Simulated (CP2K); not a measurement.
# The C K edge of ethanol in the gas phase

The C K edge of one free molecule of ethanol (C₂H₆O), computed by linear-response time-dependent DFT in CP2K (PBE with 45 % exact exchange, aug-cc-pVDZ basis) at a relaxed geometry; the core level is corrected by the GW2X method. Each line is drawn as a Gaussian of 0.5 eV full width. Dashed lines mark the ionisation thresholds.

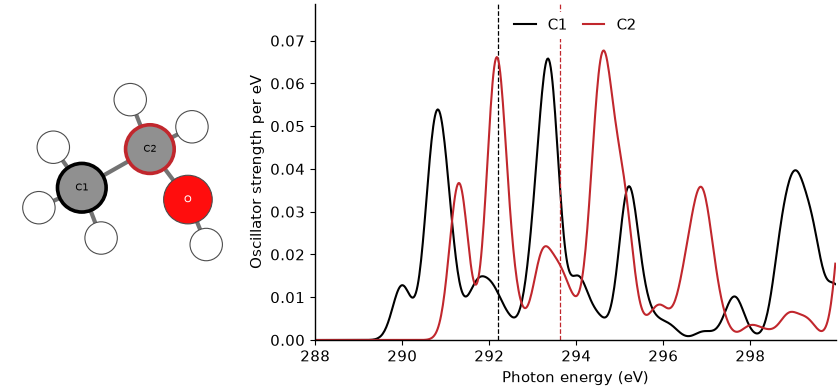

The first maxima lie at 290.0 eV, a weak one, for C1 (bonded to C and three H) and 291.3 eV for C2 (bonded to C, O and two H). The level of C2 is the deepest: its ionisation energy, 293.6 eV, exceeds that of C1 by 1.4 eV. C 1s lines computed in this way lie anywhere from about right to 2.5 eV too high, depending on the molecule; vibrations are left out. Above the threshold the continuum is cut into single lines by the finite basis, so their positions mean little.

The run (CP2K, core-level spectrum, PBEh(45%), all-electron, C2H6O, 9 atoms, basis aug-cc-pVDZ) took 13 s on 2 threads of Arm Neoverse V2, shared host.
